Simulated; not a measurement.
# Run report: Ta, single-point calculation

System: Ta (1 atom in the cell).
Method: DFT, r2SCAN, plane waves, PAW, spin-orbit coupling.

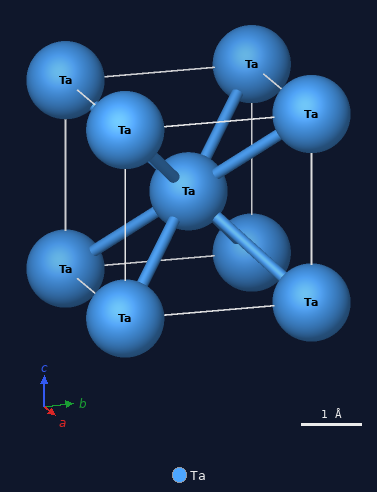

The structure as given in the input (ball-and-stick view of the cell 2 times as large as that of the calculation, set on its symmetry axes, seen slightly off an axis). An atom can appear more than once, as a periodic image. Near neighbours in the periodic cell (some may lie outside the picture): Ta has 8 Ta at 2.87 Å.

Results in brief

- outcome: converged
- space group (tolerance 0.01 Å): Im-3m (229)
- electrons treated: 13
- free energy: −9920.4349 eV
- Fermi energy: 18.249 eV
- net moment of the cell: 0.00 μB
- integrated absolute moment: 0.00 μB
- pressure: 0.03 GPa
- largest force (length of the vector): under 0.001 eV/Å
- hardware: 4 threads of Arm Neoverse V2, 24 GiB of memory available, shared host
- wall time: 3.6 s (CPU time 13 s)
- peak memory: 0.5 GiB

Settings chosen away from the usual ones: basis.ecutwfc = "51.4 Ry".

The input
```yaml
crystal:
  lattice:
    - [-1.6549986157, 1.6549986157, 1.6549986157]
    - [1.6549986157, -1.6549986157, 1.6549986157]
    - [1.6549986157, 1.6549986157, -1.6549986157]
  atoms:
    - { symbol: Ta, position: [0.0, 0.0, 0.0] }
basis:
  ecutwfc: "51.4 Ry"
  ecutrho_ratio: 4
kpoints:
  mp_grid: { grid: [10, 10, 10] }
hamiltonian:
  xc: r2scan
scf:
  occupations: { method: gaussian, width: 0.05 }
output:
  forces: true
  stress: true
  write_density: true
  write_potential: true
  elf: true
  volumetric_format: npy
magnetization:
  noncollinear: true
  spin_orbit: true
```

Run as:
```bash
dft run input.yaml --threads 4 --pin off --max-ram 9216MiB --backend cpu --events-out ev --progress --plain --runs-dir out
```

Output
```
Engine: dft, aarch64-unknown-linux-gnu
Pseudopotentials: kind: paw_fr
Pseudopotential: Ta, paw_fr, valence charge 13, recommended cutoff 500 eV (meta_gga), Ta.paw#standard-fr
Functional definition: r2SCAN
  parameter k0 = 0.174
  parameter k1 = 0.065
  parameter a1 = 4.9479
  exchange = r2scan_x(k0 = k0, k1 = k1, a1 = a1)
  correlation = r2scan_c
non-collinear run that drives no moment, with spin-orbit: no starting moment large enough to seed its density (crystal.atoms[].spin), no starting occupations that ask for one, no magnetisation constraint and no magnetic field, so the semilocal B_xc is pinned to zero
Crystal: 1 atoms, lattice volume = 18.132 Å³
Basis set: ecut = 699.3326265218916 eV, 767 PW (Γ), exchange–correlation on 100×100×100 points (64 copies of the dense FFT grid, shifted against one another)
Bands: 22, of which v1, the nominal top of the filled ones, is band 13 counted from 1 (12 counted from 0)
Symmetry: 48 space group operations + 48 with time reversal
Magnetic group: BNS 229.141 (UNI 1643), of the structure as read, at distance tolerance 2.6e-5 Å
k-points: 47 of 1000
Projection manifold: j_resolved (fully-relativistic pseudo-atomic orbitals)
Non-local potential: Ta, projectors of the file, l = 0: 3, l = 1: 4, l = 2: 4, l = 3: 2
PAW form: soft (Blöchl's): semilocal exchange-correlation on the pseudo side does not see the compensation charge
PAW frozen core: Ta, regenerated for the run's functional (the file was generated under x = pbe(κ = 0.804, μ = 0.2195149727645171), c = pbe(β = 0.06672455060314922))
PAW one-centre angular grid: Ta, 590 points (default); XC on 160 Gauss nodes
Initial density: superposition of atomic densities (chi_scale 0.1, normalization cell)
Initial wavefunctions: pseudopotential atomic-orbital guess
Functional: x = r2scan, c = r2scan; τ floored in thin density (d = 2e-4 eV/Å³)
iter 1 solved again at ethr=2.18e-3 eV; its pass at ethr=3.10e-3 eV (dr2=2.83e-1 eV) is discarded
SCF iter   1: F=—  HF=-9920.409790 eV  |F-HF|=—  |Δ(HF+E_count)|=         —  Δρ=4.12e-2  dr2=2.85e-1  dr2_τ=2.39e-3  dr2_m=0.00e0 (ungated)  ethr=2.18e-3  |M|=0.00e0 ∫|m|=0.00e0 μB  |m|>n=0.0e0 m-floor=0.0e0 τ_xc=0.0e0  β_m=0.30  ⟨swp⟩=1.0  Hψ=3496  notcnv=0
preconditioner: auto → none  [metal: Δε(μ)=0.054 eV  Ē_g=8.872 eV  σ=0.050 eV  W_gap=0.47  n_scr=0 (ndim 8)  ℏωp=19.5 eV  f_vac=0.000  D(μ)=0.73/eV (n_scr^D=12)]
SCF iter   2: F=—  HF=-9920.425586 eV  |F-HF|=—  |Δ(HF+E_count)|=   1.58e-2  Δρ=2.72e-2  dr2=1.01e-1  dr2_τ=2.10e-3  dr2_m=0.00e0 (ungated)  ethr=2.18e-3  |M|=0.00e0 ∫|m|=0.00e0 μB  |m|>n=0.0e0 m-floor=0.0e0 τ_xc=0.0e0  β_m=0.53  ⟨swp⟩=3.0  Hψ=938  notcnv=0
SCF iter   3: F=—  HF=-9920.433134 eV  |F-HF|=—  |Δ(HF+E_count)|=   7.55e-3  Δρ=5.20e-3  dr2=1.66e-3  dr2_τ=1.11e-4  dr2_m=0.00e0 (ungated)  ethr=7.74e-4  |M|=0.00e0 ∫|m|=0.00e0 μB  |m|>n=0.0e0 m-floor=0.0e0 τ_xc=0.0e0  β_m=0.66  ⟨swp⟩=2.6  Hψ=999  notcnv=0
SCF iter   4: F=—  HF=-9920.434794 eV  |F-HF|=—  |Δ(HF+E_count)|=   1.66e-3  Δρ=9.15e-4  dr2=5.79e-5  dr2_τ=2.53e-6  dr2_m=0.00e0 (ungated)  ethr=1.28e-5  |M|=0.00e0 ∫|m|=0.00e0 μB  |m|>n=0.0e0 m-floor=0.0e0 τ_xc=0.0e0  β_m=0.69  ⟨swp⟩=2.3  Hψ=720  notcnv=0
SCF iter   5: F=—  HF=-9920.434880 eV  |F-HF|=—  |Δ(HF+E_count)|=   8.64e-5  Δρ=1.36e-4  dr2=9.14e-7  dr2_τ=1.12e-7  dr2_m=0.00e0 (ungated)  ethr=4.45e-7  |M|=0.00e0 ∫|m|=0.00e0 μB  |m|>n=0.0e0 m-floor=0.0e0 τ_xc=0.0e0  β_m=0.84  ⟨swp⟩=2.1  Hψ=752  notcnv=0
SCF iter   6: F=-9920.434882 eV  HF=-9920.434882 eV  |F-HF|=1.89e-8  |Δ(HF+E_count)|=   2.14e-6  Δρ=2.38e-5  dr2=3.21e-8  dr2_τ=2.71e-8  dr2_m=0.00e0 (ungated)  ethr=7.69e-10  |M|=0.00e0 ∫|m|=0.00e0 μB  |m|>n=0.0e0 m-floor=0.0e0 τ_xc=0.0e0  ⟨swp⟩=11.2  Hψ=3711  notcnv=0
SCF 1 converged in 6 iterations: F = -9920.434882 eV  dr2 = 3.21e-8
  greatest PAW one-centre occupation: 0.998 electrons in one spin orbital (limit 2), on the Ta atom at site 0 (counted from 0), in its partial waves of l = 0
```

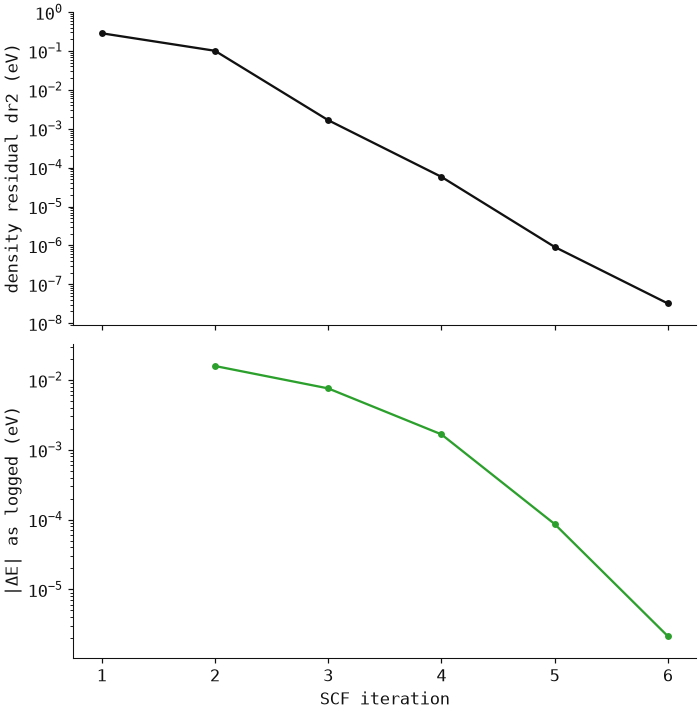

Convergence of the self-consistent field: density residual dr2 and size of the energy change against the SCF iteration. The residual falls at every step.

```
SCF converged after 6 iterations
Magnetization: |M| = 0.0000 μB,  M = (+0.0000, +0.0000, +0.0000) μB
Absolute magnetization: 0.0000 μB (∫|m|)
  site 0: m = (+0.0000, +0.0000, +0.0000) μB, |m| = 0.0000 μB  (R = 1.18 Å)
Free energy (F): -9920.434882 eV
Harris-Foulkes:  -9920.434882 eV  (|F-HF|=1.89e-8)
Internal energy: -9920.433847 eV  (E = F + TS)
E sigma→0 (E₀):  -9920.434365 eV
Entropy (-TS):   -0.001035 eV (-1.035 meV/atom)
Fermi energy:    18.248552 eV
--- Per-component energies (eV) ---
  E_band       = -121.155213
  E_kinetic    = 366.490180
  E_local      = -551.092392  (includes V_loc(G=0)·N_el)
  E_nonlocal   = 11.522428
  E_hartree    = 191.170089
  E_xc         = -204.021453
  E_vxc        = -221.635054  (∫ρ·V_xc dr)
  E_paw        = -8395.921302  (= ΣΔE_a)
  E_vpaw       = -119.938273  (= ΣTr[D̂ρ^β])
  E_aug_tail   = 0.000001  (compensation charges beyond the density's cutoff)
  E_vtau       = 11.160330  (kinetic-family band-sum trace: ∫τ·v_τ [+ j·A + Jᵃ·Aᵃ] dr)
  E_ewald      = -1337.798775
  E_core_change = -0.782623  (= ΣΔE_core)
  E_smearing   = -0.001035  (= −TS)
  E_closure    = -0.000000  (closes the sum)
  Σ components = -9920.434882   (vs F -9920.434882, Δ=0.00e0)
--- Forces (eV/Å), atoms counted from 1 ---
  atom   1  Ta     0.00000000     0.00000000    -0.00000000
  max |Σ_I F_I| component: 1.04e-30 eV/Å
--- Stress (GPa, compression-positive) ---
        0.030376       0.000000      -0.000000
        0.000000       0.030376      -0.000000
       -0.000000      -0.000000       0.030376
  P = ⅓ Tr σ = 0.0304 GPa (0.304 kbar)
--- Band table (eV; the first three rows and the last of 47) ---
  k-point 0: bands = ["-50.4614", "-50.4614", "-22.2774", "-22.2774", "-13.3521", "-13.3521", "-13.3521", "-13.3521", "10.0810", "10.0810", "19.0278", "19.0278", "19.0278", "19.0278", "19.4632", "19.4632", "22.6910", "22.6910", "22.6910", "22.6910", "33.5867", "33.5867"]
  k-point 1: bands = ["-50.4496", "-50.4496", "-22.3108", "-22.3108", "-13.4637", "-13.4637", "-13.3735", "-13.3735", "10.5330", "10.5330", "18.8190", "18.8190", "19.0304", "19.0304", "19.7057", "19.7057", "22.2634", "22.2634", "22.6956", "22.6956", "33.9759", "33.9759"]
  k-point 2: bands = ["-50.4187", "-50.4187", "-22.3987", "-22.3987", "-13.7443", "-13.7443", "-13.4284", "-13.4284", "11.7294", "11.7294", "18.1868", "18.1868", "18.5278", "18.5278", "20.9364", "20.9364", "21.9218", "21.9218", "22.7872", "22.7872", "34.2921", "34.2921"]
  k-point 46: bands = ["-50.2457", "-50.2457", "-22.8171", "-22.8171", "-14.3464", "-14.3464", "-14.3464", "-14.3464", "14.4350", "14.4350", "14.4350", "14.4350", "25.2067", "25.2067", "25.2067", "25.2067", "25.6633", "25.6633", "25.8437", "25.8437", "27.9234", "27.9234"]
```

File rho_z.tsv
```
# z_ang	rho[e/angstrom^3]	m_x[e/angstrom^3]	m_y[e/angstrom^3]	m_z[e/angstrom^3]	m_norm[e/angstrom^3]
# format = dft-planar-average/11
# lattice	-1.654998616	1.654998616	1.654998616
# lattice	1.654998616	-1.654998616	1.654998616
# lattice	1.654998616	1.654998616	-1.654998616
# sites	1
# site	73	0.000000000	0.000000000	0.000000000
0.000000	1.224916e0	0.000000e0	0.000000e0	0.000000e0	0.000000e0
0.114662	1.214132e0	0.000000e0	0.000000e0	0.000000e0	0.000000e0
0.229323	1.178019e0	0.000000e0	0.000000e0	0.000000e0	0.000000e0
0.343985	1.108933e0	0.000000e0	0.000000e0	0.000000e0	0.000000e0
0.458647	1.002996e0	0.000000e0	0.000000e0	0.000000e0	0.000000e0
0.573308	8.665049e-1	0.000000e0	0.000000e0	0.000000e0	0.000000e0
0.687970	7.160737e-1	0.000000e0	0.000000e0	0.000000e0	0.000000e0
0.802632	5.724510e-1	0.000000e0	0.000000e0	0.000000e0	0.000000e0
0.917293	4.529869e-1	0.000000e0	0.000000e0	0.000000e0	0.000000e0
1.031955	3.664615e-1	0.000000e0	0.000000e0	0.000000e0	0.000000e0
1.146617	3.127448e-1	0.000000e0	0.000000e0	0.000000e0	0.000000e0
1.261278	2.847873e-1	0.000000e0	0.000000e0	0.000000e0	0.000000e0
1.375940	2.733596e-1	0.000000e0	0.000000e0	0.000000e0	0.000000e0
1.490602	2.733596e-1	0.000000e0	0.000000e0	0.000000e0	0.000000e0
1.605263	2.847873e-1	0.000000e0	0.000000e0	0.000000e0	0.000000e0
1.719925	3.127448e-1	0.000000e0	0.000000e0	0.000000e0	0.000000e0
1.834587	3.664615e-1	0.000000e0	0.000000e0	0.000000e0	0.000000e0
1.949248	4.529869e-1	0.000000e0	0.000000e0	0.000000e0	0.000000e0
2.063910	5.724510e-1	0.000000e0	0.000000e0	0.000000e0	0.000000e0
2.178572	7.160737e-1	0.000000e0	0.000000e0	0.000000e0	0.000000e0
2.293233	8.665049e-1	0.000000e0	0.000000e0	0.000000e0	0.000000e0
2.407895	1.002996e0	0.000000e0	0.000000e0	0.000000e0	0.000000e0
2.522557	1.108933e0	0.000000e0	0.000000e0	0.000000e0	0.000000e0
2.637218	1.178019e0	0.000000e0	0.000000e0	0.000000e0	0.000000e0
2.751880	1.214132e0	0.000000e0	0.000000e0	0.000000e0	0.000000e0
```

File v_z.tsv
```
# z_ang	v_es[eV]	v_tot[eV]	b_x[eV]	b_y[eV]	b_z[eV]
# format = dft-planar-average/11
# xc	r2scan
# density_cutoff_ev	2797.3305060875664
# datasets	Ta=:simpson_from_first_knot:soft:shift=0
# lattice	-1.654998616	1.654998616	1.654998616
# lattice	1.654998616	-1.654998616	1.654998616
# lattice	1.654998616	1.654998616	-1.654998616
# sites	1
# site	73	0.000000000	0.000000000	0.000000000
0.000000	-9.625148e-1	-1.731278e1	0.000000e0	0.000000e0	0.000000e0
0.114662	-6.117421e-1	-1.689403e1	0.000000e0	0.000000e0	0.000000e0
0.229323	4.047881e-1	-1.570833e1	0.000000e0	0.000000e0	0.000000e0
0.343985	1.984484e0	-1.381841e1	0.000000e0	0.000000e0	0.000000e0
0.458647	3.972143e0	-1.137679e1	0.000000e0	0.000000e0	0.000000e0
0.573308	6.185176e0	-8.558298e0	0.000000e0	0.000000e0	0.000000e0
0.687970	8.445470e0	-5.523885e0	0.000000e0	0.000000e0	0.000000e0
0.802632	1.060877e1	-2.603923e0	0.000000e0	0.000000e0	0.000000e0
0.917293	1.257688e1	5.387045e-2	0.000000e0	0.000000e0	0.000000e0
1.031955	1.428426e1	2.323176e0	0.000000e0	0.000000e0	0.000000e0
1.146617	1.566654e1	4.036953e0	0.000000e0	0.000000e0	0.000000e0
1.261278	1.664248e1	5.214185e0	0.000000e0	0.000000e0	0.000000e0
1.375940	1.714114e1	5.808819e0	0.000000e0	0.000000e0	0.000000e0
1.490602	1.714114e1	5.808819e0	0.000000e0	0.000000e0	0.000000e0
1.605263	1.664248e1	5.214185e0	0.000000e0	0.000000e0	0.000000e0
1.719925	1.566654e1	4.036953e0	0.000000e0	0.000000e0	0.000000e0
1.834587	1.428426e1	2.323176e0	0.000000e0	0.000000e0	0.000000e0
1.949248	1.257688e1	5.387045e-2	0.000000e0	0.000000e0	0.000000e0
2.063910	1.060877e1	-2.603923e0	0.000000e0	0.000000e0	0.000000e0
2.178572	8.445470e0	-5.523885e0	0.000000e0	0.000000e0	0.000000e0
2.293233	6.185176e0	-8.558298e0	0.000000e0	0.000000e0	0.000000e0
2.407895	3.972143e0	-1.137679e1	0.000000e0	0.000000e0	0.000000e0
2.522557	1.984484e0	-1.381841e1	0.000000e0	0.000000e0	0.000000e0
2.637218	4.047881e-1	-1.570833e1	0.000000e0	0.000000e0	0.000000e0
2.751880	-6.117421e-1	-1.689403e1	0.000000e0	0.000000e0	0.000000e0
```

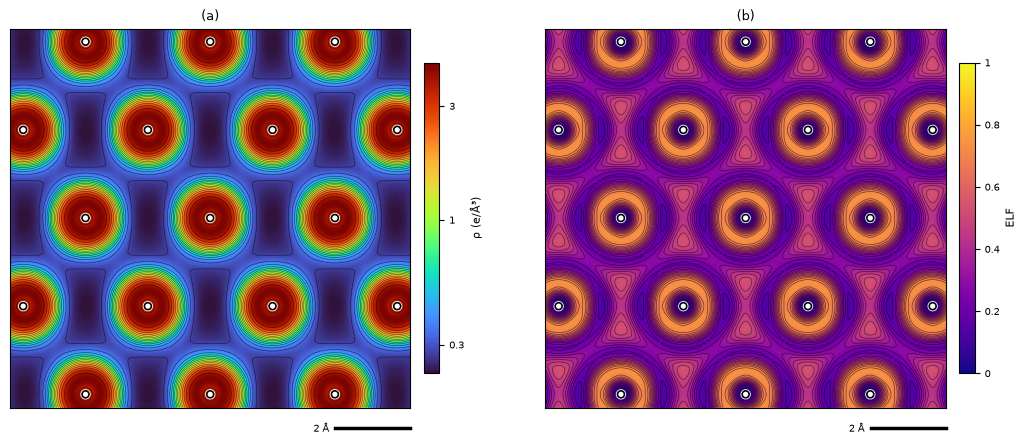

(a) valence charge density (pseudo); (b) ELF on the (101) plane of the conventional cell. Circles mark the nuclei in the plane (Ta). The section cuts through Ta sites. Ta–Ta (2.87 Å): ρ is about 0.3 e/Å³ halfway; the ELF is about 0.30 at the midpoint (no localised pair between them). Away from the nuclei the density in this plane falls to 0.23 e/Å³ at its lowest. The ELF has a maximum of about 0.55 in the space between the atoms. The strong features right at Ta lie inside the PAW spheres (semicore, d or f shells) and say nothing about bonding. The fields are those of the smooth PAW valence density.

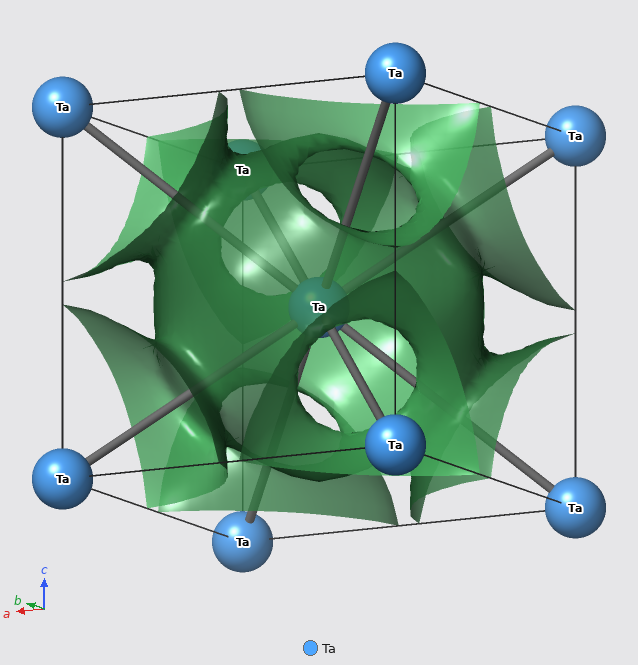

Isosurface of the ELF at 0.4 (green), seen at an oblique angle. Only the valence region is drawn (cores and ρ < 0.01 e/Å³ removed). Sticks mark near contacts. The outline is the cell set on symmetry axes. Profiles from the grid: Ta–Ta (2.87 Å): the ELF is about 0.30 at the midpoint (no shared electron pair).
